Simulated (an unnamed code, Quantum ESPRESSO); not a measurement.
# Complex bands of CdF2, fluorite type, lattice constant set to 5.538 Å, part 2 of 4

Wanted: the complex band structure of CdF2, fluorite type, lattice constant set to 5.538 Å, as for a tunnel barrier.

Quantum ESPRESSO 7.5; plane-wave DFT, LDA, GBRV ultrasoft pseudopotentials; cross-check by the unnamed code with PAW datasets.

So far. Step 2 (Self-consistent run): The run needed 9 iterations to bring the estimated error under 1e-09 Ry.

### 3. Complex band structure

Level of this step: complex band structure by pwcond; plane-wave DFT, LDA, GBRV ultrasoft pseudopotentials (Quantum ESPRESSO).

ikind = 0 solves one period of the crystal for all kz, real and complex, at each energy and k across. ewind and epsproj trim the two-dimensional plane-wave basis; nz1 sets the subslabs.

Input file cbs.in:

```
&inputcond
  outdir = './out'
  prefixl = 'scf'
  band_file = 'cbs'
  ikind = 0
  ewind = 4.0
  epsproj = 1e-05
  nz1 = 7
  energy0 = 9.9
  denergy = -0.3
/
4
  0.00000000 0.00000000 1.00000000
  0.50000000 0.00000000 1.00000000
  0.50000000 0.50000000 1.00000000
  0.25000000 0.00000000 1.00000000
41
```

Run with:

```sh
OMP_NUM_THREADS=1 mpirun -n 2 pwcond.x -in cbs.in > cbs.out
```

What it wrote:

```text
[banner, memory and clock lines left out]
Program PWCOND v.7.5 starts

          URL

     ./out/scf.save/

     IMPORTANT: XC functional enforced from input :
     Exchange-correlation= PZ
                           (   1   1   0   0   0   0   0)
     Any further DFT definition will be discarded
     Please, verify this is what you really want

     Check: negative core charge=   -0.000002

     negative rho (up, down):  3.749E-02 0.000E+00
     Reading collected, re-writing distributed wavefunctions

===== INPUT FILE containing the left lead =====

     GEOMETRY:

     lattice parameter (alat)  =       7.4001  a.u.
     the volume                =     573.0935 (a.u.)^3
     the cross section         =      54.7613 (a.u.)^2
     l of the unit cell        =       1.4142 (alat)
     number of atoms/cell      =            6
     number of atomic types    =            2

     crystal axes: (cart. coord. in units of alat)
               a(1) = (  1.0000  0.0000  0.0000 )
               a(2) = (  0.0000  1.0000  0.0000 )
               a(3) = (  0.0000  0.0000  1.4142 )

   Cartesian axes

     site n.     atom                  positions (alat units)
          1        Cd     tau(  1)=(  0.0000  0.0000  1.4142  )
          2        F      tau(  2)=(  0.5000  0.0000  0.3536  )
          3        F      tau(  3)=(  0.0000  0.5000  0.3536  )
          4        Cd     tau(  4)=(  0.5000  0.5000  0.7071  )
          5        F      tau(  5)=(  0.5000  0.0000  1.0607  )
          6        F      tau(  6)=(  0.0000  0.5000  1.0607  )

     nr1s                      =           30
     nr2s                      =           30
     nr3s                      =           45
     nr1sx                     =           30
     nr2sx                     =           30
     nr3sx                     =           45
     nr1                       =           36
     nr2                       =           36
     nr3                       =           48
     nr1x                      =           36
     nr2x                      =           36
     nr3x                      =           48

 _______________________________
  Radii of nonlocal spheres:

     type       ibeta     ang. mom.          radius (alat units)
       Cd         1         0                    0.3174
       Cd         2         0                    0.3174
       Cd         3         1                    0.3174
       Cd         4         1                    0.3174
       Cd         5         2                    0.3174
       Cd         6         2                    0.3174
       F          1         0                    0.1908
       F          2         0                    0.1908
       F          3         1                    0.1908
       F          4         1                    0.1908
----- General information -----

----- Complex band structure calculation -----

     nrx                       =           30
     nry                       =           30
     nz1                       =            7

     energy0               =         9.9E+00
     denergy               =        -3.0E-01
     nenergy               =         41
     ecut2d                =         4.0E+01
     ewind                 =         4.0E+00
     epsproj               =         1.0E-05

     number of k_|| points=    4
                       cryst. coord.
        k(    1) = (   0.0000000   0.0000000), wk =   0.2500000
        k(    2) = (   0.5000000   0.0000000), wk =   0.2500000
        k(    3) = (   0.5000000   0.5000000), wk =   0.2500000
        k(    4) = (   0.2500000   0.0000000), wk =   0.2500000
----- Information about left lead -----

     nocros                   =           18
     noins                    =           50
     norb                     =           86
     norbf                    =           86
     nrz                      =           45

      iorb      type   ibeta   ang. mom.   m       position (alat)
        1        1       1        0        1   taunew(   1)=(  0.0000  0.0000  0.0000)
        2        1       2        0        1   taunew(   2)=(  0.0000  0.0000  0.0000)
        3        1       3        1        1   taunew(   3)=(  0.0000  0.0000  0.0000)
        4        1       3        1        2   taunew(   4)=(  0.0000  0.0000  0.0000)
        5        1       3        1        3   taunew(   5)=(  0.0000  0.0000  0.0000)
        6        1       4        1        1   taunew(   6)=(  0.0000  0.0000  0.0000)
        7        1       4        1        2   taunew(   7)=(  0.0000  0.0000  0.0000)
        8        1       4        1        3   taunew(   8)=(  0.0000  0.0000  0.0000)
        9        1       5        2        1   taunew(   9)=(  0.0000  0.0000  0.0000)
       10        1       5        2        2   taunew(  10)=(  0.0000  0.0000  0.0000)
       11        1       5        2        3   taunew(  11)=(  0.0000  0.0000  0.0000)
       12        1       5        2        4   taunew(  12)=(  0.0000  0.0000  0.0000)
       13        1       5        2        5   taunew(  13)=(  0.0000  0.0000  0.0000)
       14        1       6        2        1   taunew(  14)=(  0.0000  0.0000  0.0000)
       15        1       6        2        2   taunew(  15)=(  0.0000  0.0000  0.0000)
       16        1       6        2        3   taunew(  16)=(  0.0000  0.0000  0.0000)
       17        1       6        2        4   taunew(  17)=(  0.0000  0.0000  0.0000)
       18        1       6        2        5   taunew(  18)=(  0.0000  0.0000  0.0000)
       19        2       1        0        1   taunew(  19)=(  0.5000  0.0000  0.3536)
       20        2       2        0        1   taunew(  20)=(  0.5000  0.0000  0.3536)
       21        2       3        1        1   taunew(  21)=(  0.5000  0.0000  0.3536)
       22        2       3        1        2   taunew(  22)=(  0.5000  0.0000  0.3536)
       23        2       3        1        3   taunew(  23)=(  0.5000  0.0000  0.3536)
       24        2       4        1        1   taunew(  24)=(  0.5000  0.0000  0.3536)
       25        2       4        1        2   taunew(  25)=(  0.5000  0.0000  0.3536)
       26        2       4        1        3   taunew(  26)=(  0.5000  0.0000  0.3536)
       27        2       1        0        1   taunew(  27)=(  0.0000  0.5000  0.3536)
       28        2       2        0        1   taunew(  28)=(  0.0000  0.5000  0.3536)
       29        2       3        1        1   taunew(  29)=(  0.0000  0.5000  0.3536)
       30        2       3        1        2   taunew(  30)=(  0.0000  0.5000  0.3536)
       31        2       3        1        3   taunew(  31)=(  0.0000  0.5000  0.3536)
       32        2       4        1        1   taunew(  32)=(  0.0000  0.5000  0.3536)
       33        2       4        1        2   taunew(  33)=(  0.0000  0.5000  0.3536)
       34        2       4        1        3   taunew(  34)=(  0.0000  0.5000  0.3536)
       35        1       1        0        1   taunew(  35)=(  0.5000  0.5000  0.7071)
       36        1       2        0        1   taunew(  36)=(  0.5000  0.5000  0.7071)
       37        1       3        1        1   taunew(  37)=(  0.5000  0.5000  0.7071)
       38        1       3        1        2   taunew(  38)=(  0.5000  0.5000  0.7071)
       39        1       3        1        3   taunew(  39)=(  0.5000  0.5000  0.7071)
       40        1       4        1        1   taunew(  40)=(  0.5000  0.5000  0.7071)
       41        1       4        1        2   taunew(  41)=(  0.5000  0.5000  0.7071)
       42        1       4        1        3   taunew(  42)=(  0.5000  0.5000  0.7071)
       43        1       5        2        1   taunew(  43)=(  0.5000  0.5000  0.7071)
       44        1       5        2        2   taunew(  44)=(  0.5000  0.5000  0.7071)
       45        1       5        2        3   taunew(  45)=(  0.5000  0.5000  0.7071)
       46        1       5        2        4   taunew(  46)=(  0.5000  0.5000  0.7071)
       47        1       5        2        5   taunew(  47)=(  0.5000  0.5000  0.7071)
       48        1       6        2        1   taunew(  48)=(  0.5000  0.5000  0.7071)
       49        1       6        2        2   taunew(  49)=(  0.5000  0.5000  0.7071)
       50        1       6        2        3   taunew(  50)=(  0.5000  0.5000  0.7071)
       51        1       6        2        4   taunew(  51)=(  0.5000  0.5000  0.7071)
       52        1       6        2        5   taunew(  52)=(  0.5000  0.5000  0.7071)
       53        2       1        0        1   taunew(  53)=(  0.5000  0.0000  1.0607)
       54        2       2        0        1   taunew(  54)=(  0.5000  0.0000  1.0607)
       55        2       3        1        1   taunew(  55)=(  0.5000  0.0000  1.0607)
       56        2       3        1        2   taunew(  56)=(  0.5000  0.0000  1.0607)
       57        2       3        1        3   taunew(  57)=(  0.5000  0.0000  1.0607)
       58        2       4        1        1   taunew(  58)=(  0.5000  0.0000  1.0607)
       59        2       4        1        2   taunew(  59)=(  0.5000  0.0000  1.0607)
       60        2       4        1        3   taunew(  60)=(  0.5000  0.0000  1.0607)
       61        2       1        0        1   taunew(  61)=(  0.0000  0.5000  1.0607)
       62        2       2        0        1   taunew(  62)=(  0.0000  0.5000  1.0607)
       63        2       3        1        1   taunew(  63)=(  0.0000  0.5000  1.0607)
       64        2       3        1        2   taunew(  64)=(  0.0000  0.5000  1.0607)
       65        2       3        1        3   taunew(  65)=(  0.0000  0.5000  1.0607)
       66        2       4        1        1   taunew(  66)=(  0.0000  0.5000  1.0607)
       67        2       4        1        2   taunew(  67)=(  0.0000  0.5000  1.0607)
       68        2       4        1        3   taunew(  68)=(  0.0000  0.5000  1.0607)
       69        1       1        0        1   taunew(  69)=(  0.0000  0.0000  1.4142)
       70        1       2        0        1   taunew(  70)=(  0.0000  0.0000  1.4142)
       71        1       3        1        1   taunew(  71)=(  0.0000  0.0000  1.4142)
       72        1       3        1        2   taunew(  72)=(  0.0000  0.0000  1.4142)
       73        1       3        1        3   taunew(  73)=(  0.0000  0.0000  1.4142)
       74        1       4        1        1   taunew(  74)=(  0.0000  0.0000  1.4142)
       75        1       4        1        2   taunew(  75)=(  0.0000  0.0000  1.4142)
       76        1       4        1        3   taunew(  76)=(  0.0000  0.0000  1.4142)
       77        1       5        2        1   taunew(  77)=(  0.0000  0.0000  1.4142)
       78        1       5        2        2   taunew(  78)=(  0.0000  0.0000  1.4142)
       79        1       5        2        3   taunew(  79)=(  0.0000  0.0000  1.4142)
       80        1       5        2        4   taunew(  80)=(  0.0000  0.0000  1.4142)
       81        1       5        2        5   taunew(  81)=(  0.0000  0.0000  1.4142)
       82        1       6        2        1   taunew(  82)=(  0.0000  0.0000  1.4142)
       83        1       6        2        2   taunew(  83)=(  0.0000  0.0000  1.4142)
       84        1       6        2        3   taunew(  84)=(  0.0000  0.0000  1.4142)
       85        1       6        2        4   taunew(  85)=(  0.0000  0.0000  1.4142)
       86        1       6        2        5   taunew(  86)=(  0.0000  0.0000  1.4142)
 ngper, shell number =          177          27
 ngper, n2d =          177         119
---  E-Ef =    9.9000000  k =    0.0000000   0.0000000
---  ie =          1  ik =          1
 Nchannels of the left tip =            1
 Right moving states:
   k1(2pi/a)   k2(2pi/a)   E-Ef (eV)
  -0.4970073   0.0000000   9.9000000
 Left moving states:
   k1(2pi/a)   k2(2pi/a)   E-Ef (eV)
   0.4970073   0.0000000   9.9000000

---  E-Ef =    9.6000000  k =    0.0000000   0.0000000
---  ie =          2  ik =          1
 Nchannels of the left tip =            1
 Right moving states:
   k1(2pi/a)   k2(2pi/a)   E-Ef (eV)
   0.4204906   0.0000000   9.6000000
 Left moving states:
   k1(2pi/a)   k2(2pi/a)   E-Ef (eV)
  -0.4204906   0.0000000   9.6000000
[... further energies and points left out ...]
---  E-Ef =   -1.8000000  k =    0.2500000   0.0000000
---  ie =         40  ik =          4
 Nchannels of the left tip =            2
 Right moving states:
   k1(2pi/a)   k2(2pi/a)   E-Ef (eV)
   0.4257634   0.0000000  -1.8000000
   0.4600483   0.0000000  -1.8000000
 Left moving states:
   k1(2pi/a)   k2(2pi/a)   E-Ef (eV)
  -0.4257634   0.0000000  -1.8000000
  -0.4600483   0.0000000  -1.8000000

---  E-Ef =   -2.1000000  k =    0.2500000   0.0000000
---  ie =         41  ik =          4
 Nchannels of the left tip =            3
 Right moving states:
   k1(2pi/a)   k2(2pi/a)   E-Ef (eV)
   0.2382148  -0.0000000  -2.1000000
   0.2483986  -0.0000000  -2.1000000
  -0.3008813  -0.0000000  -2.1000000
 Left moving states:
   k1(2pi/a)   k2(2pi/a)   E-Ef (eV)
  -0.2382148  -0.0000000  -2.1000000
  -0.2483986  -0.0000000  -2.1000000
   0.3008813  -0.0000000  -2.1000000

Note: The following floating-point exceptions are signalling: IEEE_UNDERFLOW_FLAG IEEE_DENORMAL
Note: The following floating-point exceptions are signalling: IEEE_UNDERFLOW_FLAG IEEE_DENORMAL
```

Read from the output:

```
peak of the smallest κ at the zone centre : 0.283 Å⁻¹
energy of the peak at the zone centre     : 0.6 eV
peak of the smallest κ at (1/2, 0)        : 0.608 Å⁻¹
peak of the smallest κ at (1/2, 1/2)      : 0.561 Å⁻¹
peak of the smallest κ at (1/4, 0)        : 0.399 Å⁻¹
```

K across = (0, 0) in the cell's reciprocal vectors; values within 0.0025 1/Å of each other count once, columns are sorted by size at each energy, a dash where no further value was kept. Im kz of the slowest decaying states against energy, zero at the highest filled level of the SCF mesh:

| energy (eV) | decay 1 (Å⁻¹) | decay 2 (Å⁻¹) | decay 3 (Å⁻¹) |
| --- | --- | --- | --- |
| -2.10 | 0.795 | 1.06 | 1.15 |
| -1.20 | 0.807 | 0.993 | 1.18 |
| -0.30 | 0.216 | 0.439 | 0.448 |
| 0.00 | 0.252 | 0.305 | 0.506 |
| 0.60 | 0.283 | 0.613 | 0.758 |
| 1.50 | 0.256 | 0.719 | 0.883 |
| 2.40 | 0.084 | 0.786 | 0.922 |
| 3.30 | 0.828 | 0.946 | 1.18 |
| 4.50 | 0.854 | 0.963 | 1.17 |
| 5.40 | 0.857 | 0.967 | 1.17 |
| 6.30 | 0.848 | 0.966 | 1.16 |
| 7.20 | 0.096 | 0.824 | 0.858 |
| 8.10 | 0.216 | 0.557 | 0.787 |
| 9.00 | 0.277 | 0.732 | 0.931 |
| 9.90 | 0.239 | 0.651 | 0.91 |

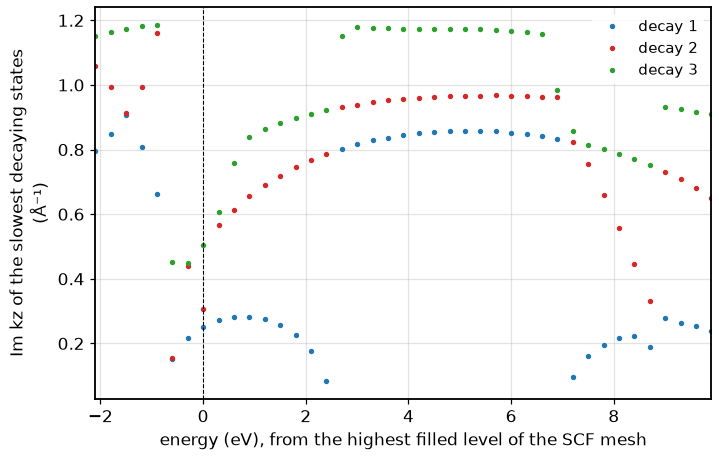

Im kz of the slowest decaying states, plotted against energy.

K across = (0, 0) in the cell's reciprocal vectors. Table of Re kz of states that move upwards by energy, zero at the highest filled level of the SCF mesh:

| energy (eV) | channel 1 (Å⁻¹) | channel 2 (Å⁻¹) | channel 3 (Å⁻¹) |
| --- | --- | --- | --- |
| -2.10 | -0.495 | 0.396 | 0.396 |
| -1.20 | -0.339 | -0.339 | -0.216 |
| -0.30 | 0.555 | 0.555 | - |
| 0.00 | - | - | - |
| 0.60 | - | - | - |
| 1.50 | - | - | - |
| 2.40 | - | - | - |
| 3.30 | 0.309 | - | - |
| 4.50 | 0.548 | - | - |
| 5.40 | -0.422 | - | - |
| 6.30 | -0.253 | - | - |
| 7.20 | - | - | - |
| 8.10 | - | - | - |
| 9.00 | 0.186 | - | - |
| 9.90 | -0.564 | - | - |

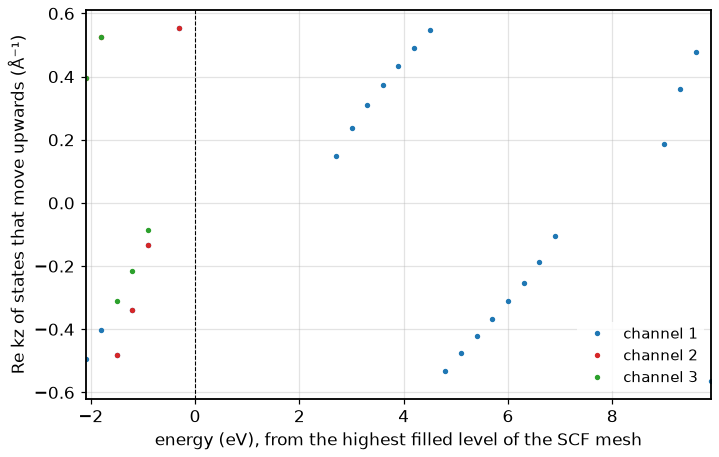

Re kz of states that move upwards against energy.

K across = (1/2, 0) in the cell's reciprocal vectors; values within 0.0025 1/Å of each other count once, columns are sorted by size at each energy, a dash where no further value was kept. The Im kz of the slowest decaying states by energy, zero at the highest filled level of the SCF mesh:

| energy (eV) | decay 1 (Å⁻¹) | decay 2 (Å⁻¹) | decay 3 (Å⁻¹) |
| --- | --- | --- | --- |
| -2.10 | 0.131 | 0.284 | 0.627 |
| -0.90 | 0.364 | 1.06 | 1.12 |
| 0.00 | 0.357 | 0.712 | 0.715 |
| 0.90 | 0.522 | 0.92 | 1.04 |
| 2.10 | 0.597 | 1.03 | 1.24 |
| 3.00 | 0.608 | 1.07 | 1.20 |
| 3.90 | 0.584 | 1.10 | 1.15 |
| 5.10 | 0.459 | 1.08 | 1.12 |
| 6.00 | 1.05 | 1.12 | 1.24 |
| 6.90 | 0.309 | 1.05 | 1.12 |
| 8.10 | 0.228 | 1.10 | 1.12 |
| 9.00 | 1.05 | 1.08 | 1.19 |

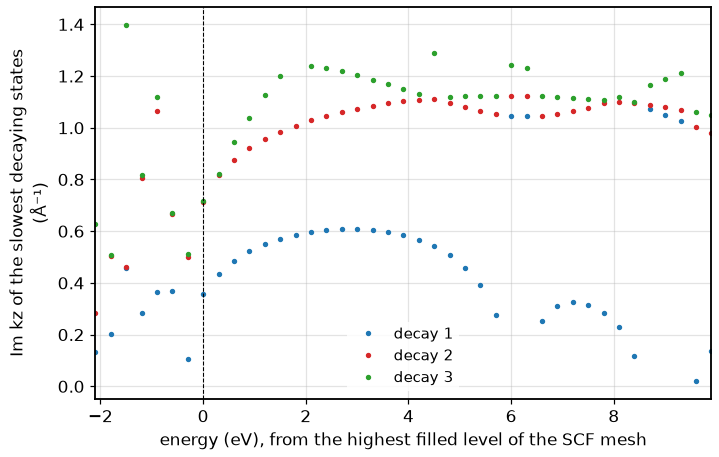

Im kz of the slowest decaying states, plotted against energy.

K across = (1/2, 1/2) in the cell's reciprocal vectors; values within 0.0025 1/Å of each other count once, columns are sorted by size at each energy, a dash where no further value was kept. Im kz of the slowest decaying states against energy, zero at the highest filled level of the SCF mesh:

| energy (eV) | decay 1 (Å⁻¹) | decay 2 (Å⁻¹) | decay 3 (Å⁻¹) |
| --- | --- | --- | --- |
| -2.10 | 0.529 | 0.542 | 1.04 |
| -1.20 | 0.827 | 1.08 | 1.62 |
| -0.30 | 0.272 | 1.08 | 1.09 |
| 0.00 | 0.117 | 1.03 | 1.04 |
| 0.60 | 0.323 | 0.8 | 0.998 |
| 1.50 | 0.452 | 0.975 | 1.07 |
| 2.40 | 0.518 | 0.956 | 1.22 |
| 3.30 | 0.552 | 0.933 | 1.33 |
| 4.50 | 0.56 | 0.885 | 1.42 |
| 5.40 | 0.542 | 0.826 | 1.33 |
| 6.30 | 0.501 | 0.708 | 1.22 |
| 7.20 | 0.373 | 0.379 | 0.431 |
| 8.10 | 0.311 | 0.797 | 0.965 |
| 9.00 | 0.772 | 0.97 | - |
| 9.90 | 0.562 | 1.07 | - |

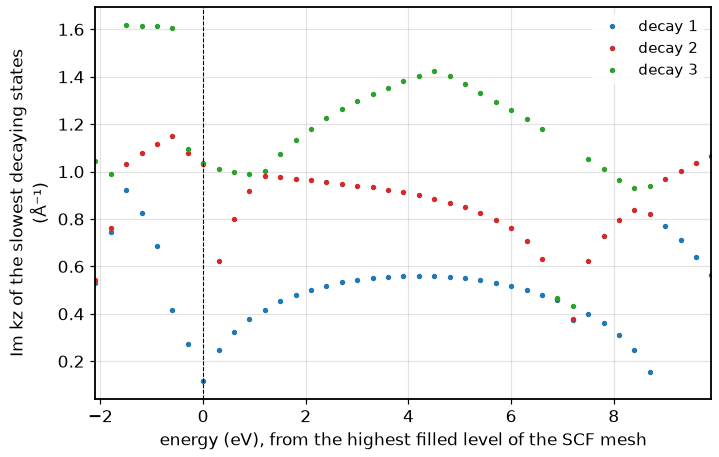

Im kz of the slowest decaying states, plotted against energy.

K across = (1/4, 0) in the cell's reciprocal vectors; values within 0.0025 1/Å of each other count once, columns are sorted by size at each energy, a dash where no further value was kept. The Im kz of the slowest decaying states by energy, zero at the highest filled level of the SCF mesh:

| energy (eV) | decay 1 (Å⁻¹) | decay 2 (Å⁻¹) | decay 3 (Å⁻¹) |
| --- | --- | --- | --- |
| -2.10 | 0.5 | 0.749 | 1.26 |
| -0.90 | 0.216 | 0.452 | 0.456 |
| 0.00 | 0.298 | 0.398 | 0.487 |
| 0.90 | 0.387 | 0.644 | 0.728 |
| 2.10 | 0.385 | 0.767 | 0.837 |
| 3.00 | 0.302 | 0.812 | 0.885 |
| 3.90 | 0.838 | 0.914 | 0.956 |
| 5.10 | 0.846 | 0.929 | 0.969 |
| 6.00 | 0.832 | 0.926 | 0.97 |
| 6.90 | 0.772 | 0.911 | 0.965 |
| 8.10 | 0.414 | 0.873 | 0.926 |
| 9.00 | 0.197 | 0.829 | 0.861 |

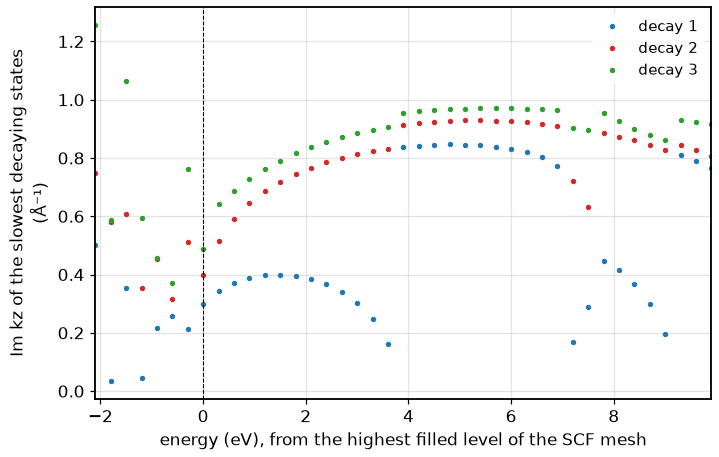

Im kz of the slowest decaying states, plotted against energy.

[end of part 2 of 4]

[Logs are printed without paths, hosts, clocks, repeated set-up lines and the standing remarks that a program may print on its own settings, such as how far it seeks lower states.]

[Hosts, paths, dates, database ids (printed as entryN), source tags and the programs' standing remarks are cut or masked in the printed files.]

[Maps of the electrostatic potential energy from the unnamed code leave out the sawtooth potential of an applied field or a dipole correction, so their vacuum need not be flat; planar profiles and work functions include it.]
